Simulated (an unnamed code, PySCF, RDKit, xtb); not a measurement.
# C4H10B+: a search for the lowest isomer, part 2 of 3

Only the formula C4H10B+ is given (charge +1). Aim: find the structure of lowest free energy at 298.15 K, then its properties.

xtb, the unnamed code and PySCF; isolated molecules.

**6. Ranking at PBE0-D3(BJ)/def2-SVP**

```
label     spin  r2SCAN-D4/def2-SVP (kcal/mol)  PBE0-D3(BJ)/def2-SVP, relaxed (kcal/mol)  time                   note
c056b  singlet                            0.3                                       0.0  26 s                       
c539b  singlet                            0.0                                       0.1  25 s                       
c816a  singlet                            1.4                                       1.0  30 s                       
c288b  singlet                            3.2                                       2.3  33 s                       
c558a  singlet                            3.3                                       2.3  41 s  same minimum as c288b
c721b  singlet                           11.5                                      12.5  21 s
```

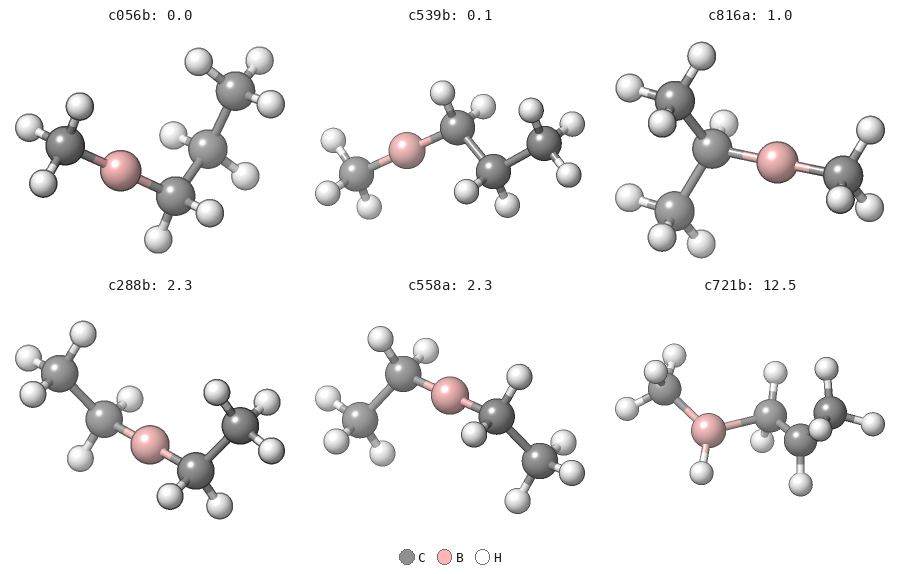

The relaxed structures, with energies at PBE0-D3(BJ)/def2-SVP in kcal/mol.

**7. Vibrations and thermal terms**

The lowest few in one piece go on as finalists (c721b drops out). Harmonic vibrations at PBE0-D3(BJ)/def2-SVP test each finalist and give the zero-point energy and the thermal terms. The first, c056b:

Input file input.yaml:

```yaml
crystal:
  periodic: [false, false, false]
  atoms:
    - symbol: C
      position_ang: [-0.562946, -0.093580, 0.498875]
    - symbol: C
      position_ang: [-0.880268, 2.785408, -0.098694]
    - symbol: C
      position_ang: [0.768653, -0.740841, 0.020049]
    - symbol: C
      position_ang: [1.995992, -0.135261, 0.676316]
    - symbol: B
      position_ang: [-0.715794, 1.346577, 0.207506]
    - symbol: H
      position_ang: [-0.686091, -0.201368, 1.598910]
    - symbol: H
      position_ang: [-1.450864, -0.591256, 0.051469]
    - symbol: H
      position_ang: [-1.885327, 3.132710, 0.207497]
    - symbol: H
      position_ang: [-0.762309, 2.959585, -1.185172]
    - symbol: H
      position_ang: [-0.120291, 3.380570, 0.441959]
    - symbol: H
      position_ang: [0.692164, -1.813079, 0.252392]
    - symbol: H
      position_ang: [0.828625, -0.667205, -1.076509]
    - symbol: H
      position_ang: [1.957002, -0.220040, 1.773119]
    - symbol: H
      position_ang: [2.904254, -0.654356, 0.339741]
    - symbol: H
      position_ang: [2.123930, 0.931026, 0.420871]
basis:
  gaussian: {orbitals: def2-SVP}
total_charge: 1
hamiltonian: {xc: {name: PBE0}, dispersion: d3bj}
scf: {lower_state_search: off}
phonons: {}
```

On the command line:

```
$ dft run input.yaml --threads 2 --pin off --max-ram 4350MiB --events-out events.jsonl --progress --plain --runs-dir runs
```

The program printed, shortened:

```text
Warning: RAYON_NUM_THREADS=2 ignored (pool sized by the plan → 2); use --threads N
Functional definition: PBE0
  name "PBE0"
[...]
1375 factors; integrals over basis functions are off by at most 3.5e-4 eV
[...]
mean field -4969.92956690 eV, -182.6415428443 hartree, gradient 4.0e-6 eV, S^2 0.000000; 0 other end points of the search recorded, 0 dependent functions left out
[...]
Atom 12 at     1.957002    -0.220040     1.773119 Å, force    -0.000004    -0.000004     0.000003 eV/Å
Atom 13 at     2.904254    -0.654356     0.339741 Å, force     0.000062     0.000094     0.000025 eV/Å
Atom 14 at     2.123930     0.931026     0.420871 Å, force     0.000013    -0.000007     0.000032 eV/Å
Dipole moment:    -0.672517     0.562907    -0.066809 e Å
[...]
Checks for a lower state left out: stability, starts, cluster_reference, orbital_swaps, neighbouring_geometries, increment
```

It took 1.9 min on 2 threads of Intel Xeon 6975P-C (Granite Rapids), shared host.

**8. Zero-point energy and free-energy terms**

At 298.15 K and 1 atm, ideal gas, rigid rotor and harmonic oscillator:

```
label      SMILES     spin  point group  lowest mode (cm⁻¹)  zero-point (kcal/mol)  G − E (kcal/mol)
c056b    C[B+]CCC  singlet           C1                  35                   82.5              61.9
c539b    C[B+]CCC  singlet           Cs                  43                   82.5              62.5
c816a  C[B+]C(C)C  singlet           C1                  51                   82.4              62.3
c288b    CC[B+]CC  singlet           C2                  27                   83.0              62.6
```

Chiral structures get −RT ln 2 for their mirror image.

**9. Energies at the top level**

Single points at CCSD(T)/def2-SVP + MP2/def2-TZVPP - MP2/def2-SVP on the refined geometries decide the order.

c056b, CCSD(T)/def2-SVP:

Edit input.yaml of step 7 so:

```diff
@@ -34,6 +34,7 @@
 basis:
-  gaussian: {orbitals: def2-SVP}
+  gaussian:
+    orbitals: def2-SVP
 total_charge: 1
-hamiltonian: {xc: {name: PBE0}, dispersion: d3bj}
-scf: {lower_state_search: off}
-phonons: {}
+correlation:
+  method: ccsd_t
+  frozen_orbitals: {C: 1, H: 0, B: 1}
```

On the command line:

```
$ dft run input.yaml --threads 2 --pin off --max-ram 4350MiB --events-out events.jsonl --progress --plain --runs-dir runs
```

The program printed, shortened:

```text
Warning: RAYON_NUM_THREADS=2 ignored (pool sized by the plan → 2); use --threads N
Functional definition: HF
  name "HF"
[...]
1253 factors; integrals over basis functions are off by at most 1.3e-3 eV
[...]
mean field -4941.26238418 eV, -181.5880433107 hartree, gradient 6.0e-6 eV, S^2 0.000000; 0 other end points of the search recorded, 0 dependent functions left out
5 core orbitals not correlated: weight in the atoms' cores, before any rotation towards them, 1.000 or more for the frozen orbitals, at most 0.000 for the correlated occupied ones
reference -4941.26238418 eV, -181.5880433107 hartree; 14, 14 occupied and 101, 101 virtual orbitals, 1253 factors
second order -17.21757348 eV of doubles, -0.00000000 eV of singles
cycle   1  -18.46911186 eV  change    -1.3e0 eV  update   8.8e-2
[...]
cycle   9  -19.02832751 eV  change   -2.8e-6 eV  update   1.8e-5
perturbative correction -0.58246857 eV, -0.0214053252 hartree
Total energy: -4960.87318027 eV, -182.3087267742 hartree
```

It took 5.4 s on 2 threads of Intel Xeon 6975P-C (Granite Rapids), shared host; peak memory 0.79 GiB.

**10. c056b at MP2/def2-TZVPP**

Input file input.yaml:

```yaml
basis:
  gaussian:
    orbitals: def2-TZVPP
crystal:
  periodic: [false, false, false]
  atoms:
    - {symbol: C, position_ang: [-0.562946, -0.093580, 0.498875]}
    - {symbol: C, position_ang: [-0.880268, 2.785408, -0.098694]}
    - {symbol: C, position_ang: [0.768653, -0.740841, 0.020049]}
    - {symbol: C, position_ang: [1.995992, -0.135261, 0.676316]}
    - {symbol: B, position_ang: [-0.715794, 1.346577, 0.207506]}
    - {symbol: H, position_ang: [-0.686091, -0.201368, 1.598910]}
    - {symbol: H, position_ang: [-1.450864, -0.591256, 0.051469]}
    - {symbol: H, position_ang: [-1.885327, 3.132710, 0.207497]}
    - {symbol: H, position_ang: [-0.762309, 2.959585, -1.185172]}
    - {symbol: H, position_ang: [-0.120291, 3.380570, 0.441959]}
    - {symbol: H, position_ang: [0.692164, -1.813079, 0.252392]}
    - {symbol: H, position_ang: [0.828625, -0.667205, -1.076509]}
    - {symbol: H, position_ang: [1.957002, -0.220040, 1.773119]}
    - {symbol: H, position_ang: [2.904254, -0.654356, 0.339741]}
    - {symbol: H, position_ang: [2.123930, 0.931026, 0.420871]}
total_charge: 1
correlation:
  method: mp2
  frozen_orbitals: {C: 1, H: 0, B: 1}
```

On the command line:

```
$ dft run input.yaml --threads 2 --pin off --max-ram 4350MiB --events-out events.jsonl --progress --plain --runs-dir runs
```

The program printed, shortened:

```text
Warning: RAYON_NUM_THREADS=2 ignored (pool sized by the plan → 2); use --threads N
Functional definition: HF
  name "HF"
[...]
1700 factors; integrals over basis functions are off by at most 1.0e-3 eV
[...]
mean field -4946.68051487 eV, -181.7871559411 hartree, gradient 1.6e-6 eV, S^2 0.000000; 0 other end points of the search recorded, 0 dependent functions left out
5 core orbitals not correlated: weight in the atoms' cores, before any rotation towards them, 1.000 or more for the frozen orbitals, at most 0.000 for the correlated occupied ones
reference -4946.68051487 eV, -181.7871559411 hartree; 14, 14 occupied and 276, 276 virtual orbitals, 1700 factors
second order -20.89658880 eV of doubles, -0.00000000 eV of singles
Total energy: -4967.57710367 eV, -182.5550914152 hartree
```

Run time: 4.2 s. Hardware: 2 threads of Intel Xeon 6975P-C (Granite Rapids), shared host; peak memory 0.82 GiB.

**11. c539b at CCSD(T)/def2-SVP**

Input file input.yaml:

```yaml
crystal:
  periodic: [false, false, false]
  atoms:
    - {symbol: C, position_ang: [-1.893237, -1.747910, 1.064195]}
    - {symbol: C, position_ang: [-0.667333, -0.407863, -1.267736]}
    - {symbol: C, position_ang: [0.879998, -0.557618, -1.385193]}
    - {symbol: C, position_ang: [1.406258, 0.165511, -2.612355]}
    - {symbol: B, position_ang: [-1.286426, -1.074278, -0.105995]}
    - {symbol: H, position_ang: [-1.690439, -2.835117, 1.026029]}
    - {symbol: H, position_ang: [-1.468640, -1.340477, 2.001377]}
    - {symbol: H, position_ang: [-2.988688, -1.592559, 1.075256]}
    - {symbol: H, position_ang: [-0.962435, 0.662960, -1.213820]}
    - {symbol: H, position_ang: [-1.177495, -0.806890, -2.171706]}
    - {symbol: H, position_ang: [1.134113, -1.627797, -1.432247]}
    - {symbol: H, position_ang: [1.349270, -0.157065, -0.473371]}
    - {symbol: H, position_ang: [1.187627, 1.243257, -2.571857]}
    - {symbol: H, position_ang: [2.497324, 0.046969, -2.674968]}
    - {symbol: H, position_ang: [0.971069, -0.239410, -3.538433]}
basis:
  gaussian:
    orbitals: def2-SVP
total_charge: 1
correlation:
  method: ccsd_t
  frozen_orbitals: {C: 1, H: 0, B: 1}
```

On the command line:

```
$ dft run input.yaml --threads 2 --pin off --max-ram 4350MiB --events-out events.jsonl --progress --plain --runs-dir runs
```

The program printed, shortened:

```text
Warning: RAYON_NUM_THREADS=2 ignored (pool sized by the plan → 2); use --threads N
Functional definition: HF
  name "HF"
[...]
1256 factors; integrals over basis functions are off by at most 1.4e-3 eV
[...]
mean field -4941.27580191 eV, -181.5885364032 hartree, gradient 6.7e-6 eV, S^2 0.000000; 0 other end points of the search recorded, 0 dependent functions left out
5 core orbitals not correlated: weight in the atoms' cores, before any rotation towards them, 1.000 or more for the frozen orbitals, at most 0.000 for the correlated occupied ones
reference -4941.27580191 eV, -181.5885364032 hartree; 14, 14 occupied and 101, 101 virtual orbitals, 1256 factors
second order -17.20898561 eV of doubles, -0.00000000 eV of singles
cycle   1  -18.45937121 eV  change    -1.3e0 eV  update   8.8e-2
[...]
cycle   9  -19.01966898 eV  change   -2.4e-6 eV  update   2.8e-5
perturbative correction -0.58197739 eV, -0.0213872745 hartree
Total energy: -4960.87744828 eV, -182.3088836209 hartree
```

Wall time 5.4 s (2 threads of Intel Xeon 6975P-C (Granite Rapids), shared host); peak memory 0.79 GiB.

**12. Putting it together**

Energies in kcal/mol from c056b; G adds the thermal terms to the CCSD(T)/def2-SVP + MP2/def2-TZVPP - MP2/def2-SVP energy. The columns left of the relaxed level are at the tight-binding geometries.

```
label      SMILES     spin  GFN2-xTB  HF/STO-3G  r2SCAN-D4/def2-SVP  PBE0-D3(BJ)/def2-SVP  HF/def2-SVP  MP2/def2-SVP  CCSD(T)/def2-SVP + MP2/def2-TZVPP - MP2/def2-SVP    G  share at equilibrium     T1
c056b    C[B+]CCC  singlet       0.0        0.0                 0.0                   0.0          0.0           0.0                                               0.0  0.0                58.7 %  0.010
c539b    C[B+]CCC  singlet      -0.3       -0.3                -0.3                   0.1         -0.3          -0.1                                              -0.1  0.5                27.3 %  0.010
c816a  C[B+]C(C)C  singlet       2.3        0.3                 1.1                   1.0          1.2           0.5                                               0.4  0.9                13.5 %  0.010
c288b    CC[B+]CC  singlet       4.4        0.7                 2.9                   2.3          1.5           2.4                                               2.1  2.8                 0.5 %  0.010
```

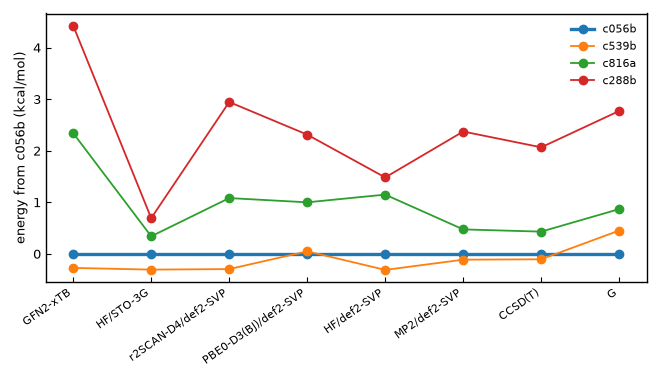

The finalists at each level, measured from c056b.

Lowest found: c056b, `C[B+]CCC`, a singlet of point group C1. Bond lengths: C1–C3 1.556 Å, C3–C4 1.518 Å, C1–B5 1.477 Å, C2–B5 1.480 Å, C1–H6 1.112 Å, C1–H7 1.112 Å, C2–H8 1.107 Å, C2–H9 1.107 Å, C2–H10 1.106 Å, C3–H11 1.100 Å, C3–H12 1.101 Å, C4–H13 1.101 Å, C4–H14 1.099 Å, C4–H15 1.104 Å. Some angles: C1–C3–C4 113.1°, C3–C1–B5 115.7°, C1–B5–C2 179.3°, C1–C3–H11 106.3°, C1–C3–H12 109.0°, C4–C3–H11 110.7°, C4–C3–H12 111.1°, C3–C1–H6 111.0°, C3–C1–H7 111.9°, B5–C1–H6 106.1°.

```xyz
15

C    -0.5629   -0.0936    0.4989
C    -0.8803    2.7854   -0.0987
C     0.7687   -0.7408    0.0200
C     1.9960   -0.1353    0.6763
B    -0.7158    1.3466    0.2075
H    -0.6861   -0.2014    1.5989
H    -1.4509   -0.5913    0.0515
H    -1.8853    3.1327    0.2075
H    -0.7623    2.9596   -1.1852
H    -0.1203    3.3806    0.4420
H     0.6922   -1.8131    0.2524
H     0.8286   -0.6672   -1.0765
H     1.9570   -0.2200    1.7731
H     2.9043   -0.6544    0.3397
H     2.1239    0.9310    0.4209
```

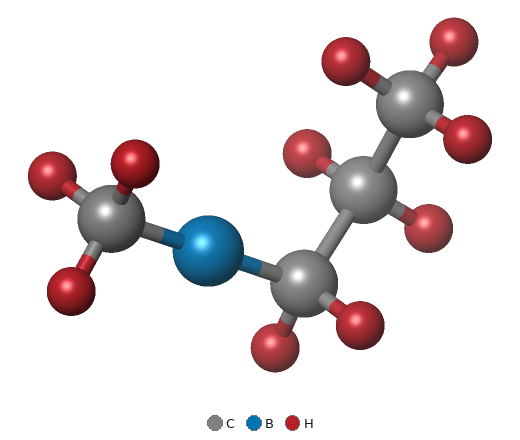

The lowest structure found, seen from a chosen angle (carbon grey, boron blue, hydrogen red).

**13. Density, orbitals and dipole (PBE0/def2-SVPD)**

Input file input.yaml:

```yaml
crystal:
  periodic: [false, false, false]
  atoms:
    - {symbol: C, position_ang: [-0.562946, -0.093580, 0.498875]}
    - {symbol: C, position_ang: [-0.880268, 2.785408, -0.098694]}
    - {symbol: C, position_ang: [0.768653, -0.740841, 0.020049]}
    - {symbol: C, position_ang: [1.995992, -0.135261, 0.676316]}
    - {symbol: B, position_ang: [-0.715794, 1.346577, 0.207506]}
    - {symbol: H, position_ang: [-0.686091, -0.201368, 1.598910]}
    - {symbol: H, position_ang: [-1.450864, -0.591256, 0.051469]}
    - {symbol: H, position_ang: [-1.885327, 3.132710, 0.207497]}
    - {symbol: H, position_ang: [-0.762309, 2.959585, -1.185172]}
    - {symbol: H, position_ang: [-0.120291, 3.380570, 0.441959]}
    - {symbol: H, position_ang: [0.692164, -1.813079, 0.252392]}
    - {symbol: H, position_ang: [0.828625, -0.667205, -1.076509]}
    - {symbol: H, position_ang: [1.957002, -0.220040, 1.773119]}
    - {symbol: H, position_ang: [2.904254, -0.654356, 0.339741]}
    - {symbol: H, position_ang: [2.123930, 0.931026, 0.420871]}
basis:
  gaussian: {orbitals: def2-SVPD}
hamiltonian: {xc: pbe0}
output: {forces: true, orbitals: {seedname: orbitals}}
total_charge: 1
```

On the command line:

```
$ dft run input.yaml --threads 2 --pin off --max-ram 4350MiB --events-out events.jsonl --progress --plain --runs-dir runs
```

The program printed, shortened:

```text
Warning: RAYON_NUM_THREADS=2 ignored (pool sized by the plan → 2); use --threads N
Functional definition: PBE0
  name "PBE0"
[...]
1475 factors; their error is unknown
[...]
mean field -4970.13783503 eV, -182.6491965569 hartree, gradient 3.9e-5 eV, S^2 0.000000; 0 other end points of the search recorded, 0 dependent functions left out
[...]
reference -4970.13787323 eV, -182.6491979608 hartree; 19, 19 occupied and 161, 161 virtual orbitals, 1475 factors
[...]
Atom 10 at     0.692164    -1.813079     0.252392 Å, force     0.002972     0.063172    -0.004468 eV/Å
Atom 11 at     0.828625    -0.667205    -1.076509 Å, force     0.007629    -0.003267     0.051189 eV/Å
Atom 12 at     1.957002    -0.220040     1.773119 Å, force    -0.009547     0.006340    -0.044945 eV/Å
Atom 13 at     2.904254    -0.654356     0.339741 Å, force    -0.051999     0.021129     0.008646 eV/Å
Atom 14 at     2.123930     0.931026     0.420871 Å, force    -0.008360    -0.043096     0.012112 eV/Å
Dipole moment:    -0.654895     0.548452    -0.067613 e Å
```

Run time: 2.8 s. Hardware: 2 threads of Intel Xeon 6975P-C (Granite Rapids), shared host.

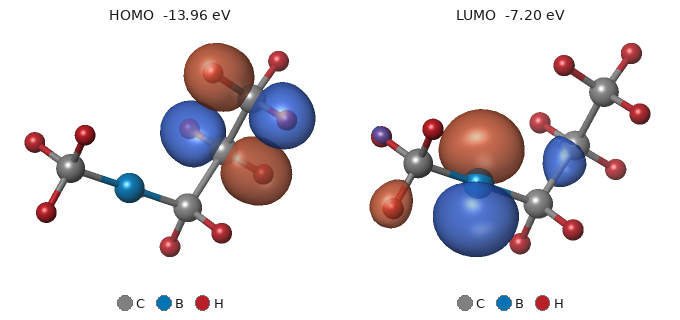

Frontier orbitals of this run, surfaces at ±0.2 Å^-3/2.

**14. Frequencies after a tight-binding relaxation (GFN2-xTB)**

Input file start.xyz:

```xyz
15
c056b
C     -0.562946    -0.093580     0.498875
C     -0.880268     2.785408    -0.098694
C      0.768653    -0.740841     0.020049
C      1.995992    -0.135261     0.676316
B     -0.715794     1.346577     0.207506
H     -0.686091    -0.201368     1.598910
H     -1.450864    -0.591256     0.051469
H     -1.885327     3.132710     0.207497
H     -0.762309     2.959585    -1.185172
H     -0.120291     3.380570     0.441959
H      0.692164    -1.813079     0.252392
H      0.828625    -0.667205    -1.076509
H      1.957002    -0.220040     1.773119
H      2.904254    -0.654356     0.339741
H      2.123930     0.931026     0.420871
```

On the command line:

```
$ xtb start.xyz --gfn 2 --ohess tight --chrg 1
```

The program printed, shortened:

```text
[...]
         ::                     SUMMARY                     ::
         :::::::::::::::::::::::::::::::::::::::::::::::::::::
         :: total energy             -14.413620796284 Eh    ::
         :: gradient norm              0.000172025326 Eh/a0 ::
         :: HOMO-LUMO gap              2.855879107530 eV    ::
         ::.................................................::
         :: SCC energy               -14.653446963508 Eh    ::
         :: -> isotropic ES            0.107778818131 Eh    ::
         :: -> anisotropic ES         -0.012790262019 Eh    ::
         :: -> anisotropic XC          0.008349141440 Eh    ::
         :: -> dispersion             -0.005996631722 Eh    ::
         :: repulsion energy           0.239826167224 Eh    ::
         :: add. restraining           0.000000000000 Eh    ::
         :: total charge               1.000000000000 e     ::
         :::::::::::::::::::::::::::::::::::::::::::::::::::::
[...]
          | TOTAL ENERGY              -14.413620796282 Eh   |
          | TOTAL ENTHALPY            -14.276902989370 Eh   |
          | TOTAL FREE ENERGY         -14.317149762449 Eh   |
          | GRADIENT NORM               0.000171950365 Eh/α |
[...]
```

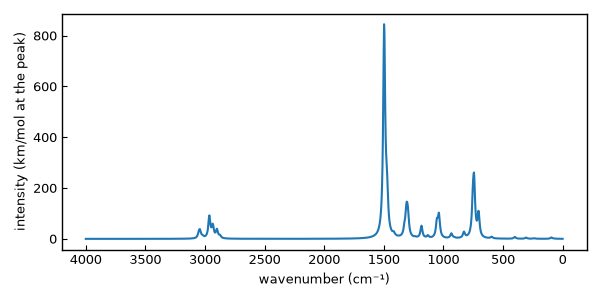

Harmonic infrared spectrum, unscaled, lines broadened by 10 cm⁻¹.

**15. Electronic excitations (TD-CAM-B3LYP/def2-SVPD)**

An in-house driver calls PySCF's response routines at TD-CAM-B3LYP/def2-SVPD; it has no typed input.

The program printed:

```text
coarse grid: 11632 points
cycle   1  E = -182.6843645015  dE =  6.238e-01  |g| = 3.348e-01  |ddm| = 5.023e+00
cycle   2  E = -182.7057162937  dE = -2.135e-02  |g| = 2.311e-01  |ddm| = 1.066e+00
cycle   3  E = -182.7206421999  dE = -1.493e-02  |g| = 3.606e-02  |ddm| = 4.413e-01
cycle   4  E = -182.7209602196  dE = -3.180e-04  |g| = 1.232e-02  |ddm| = 7.573e-02
cycle   5  E = -182.7209991783  dE = -3.896e-05  |g| = 2.222e-03  |ddm| = 2.057e-02
cycle   6  E = -182.7210004699  dE = -1.292e-06  |g| = 5.534e-04  |ddm| = 5.298e-03
final grid: 109760 points
cycle   7  E = -182.7597188107  dE = -2.785e-05  |g| = 3.609e-03  |ddm| = 6.031e-02
cycle   8  E = -182.7597197755  dE = -9.648e-07  |g| = 3.113e-03  |ddm| = 1.099e-02
cycle   9  E = -182.7597221988  dE = -2.423e-06  |g| = 1.580e-04  |ddm| = 4.174e-03
cycle  10  E = -182.7597222045  dE = -5.738e-09  |g| = 1.077e-04  |ddm| = 4.832e-04
cycle  11  E = -182.7597222075  dE = -3.012e-09  |g| = 1.158e-05  |ddm| = 1.654e-04
cycle  12  E = -182.7597222076  dE = -5.940e-11  |g| = 3.596e-06  |ddm| = 2.918e-05
converged SCF energy = -182.7597222076

Static polarisability (au): isotropic 57.775, principal 49.048 54.527 69.752

Singlet excitations
state   eV       nm        f      main configurations
  1   6.0967    203.4   0.00136   H->L 0.91
  2   6.3649    194.8   0.00124   H->L+1 0.85
  3   6.5514    189.2   0.02518   H-1->L 0.72, H-2->L 0.15
  4   6.6428    186.6   0.00206   H-1->L+1 0.79
  5   6.7083    184.8   0.01892   H-2->L 0.72, H-1->L 0.17
  6   7.0897    174.9   0.03455   H-2->L+1 0.87
  7   7.5336    164.6   0.00450   H-3->L 0.71
  8   7.8070    158.8   0.01595   H-3->L+1 0.60

Triplet excitations (Tamm-Dancoff, eV): 5.7762 6.0447 6.1956
```

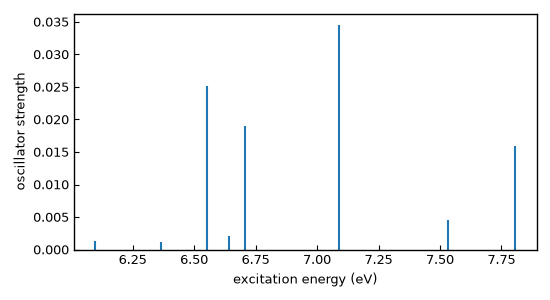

Vertical excitations as sticks.

The roots found:

```
excited state  energy (eV)  strength
            1        6.097    0.0014
            2        6.365    0.0012
            3        6.551    0.0252
            4        6.643    0.0021
            5        6.708    0.0189
            6        7.090    0.0345
            7        7.534    0.0045
            8        7.807    0.0159
```

(Part 2 of 3 ends here.)
